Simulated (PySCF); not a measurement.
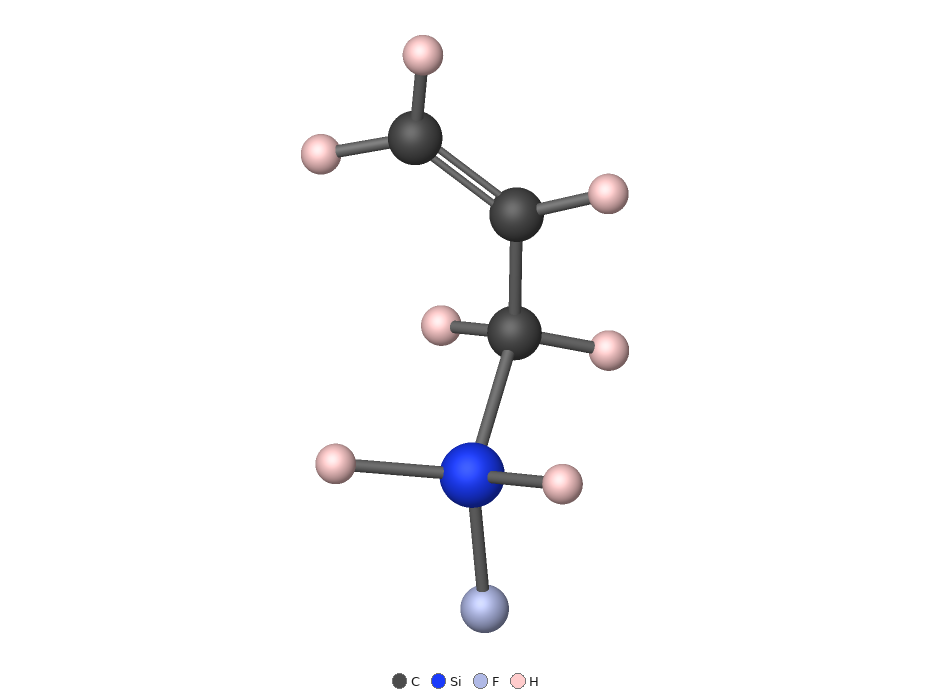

The picture comes from a calculation with PySCF.

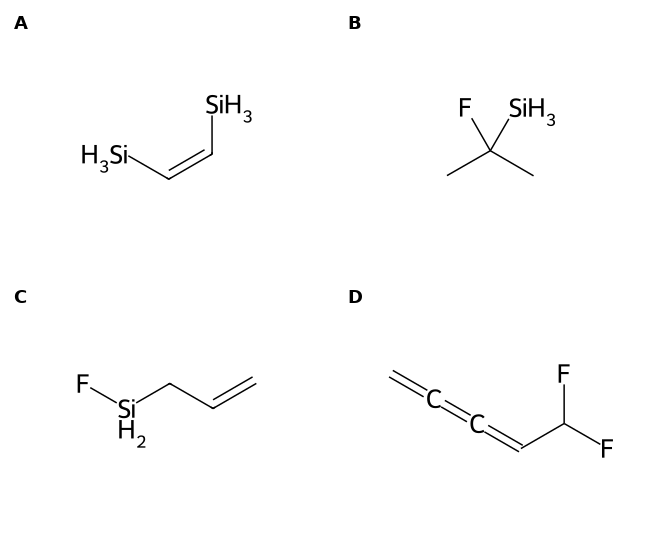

> Which structural formula matches the 3D model?

C, `C=CC[SiH2]F`.

Timing: 4 timed runs behind this (inputs of 11 to 14 atoms) needed 21 to 54 s of wall time each, on one thread of Arm Neoverse V1. The hosts were shared, so the times are rough.
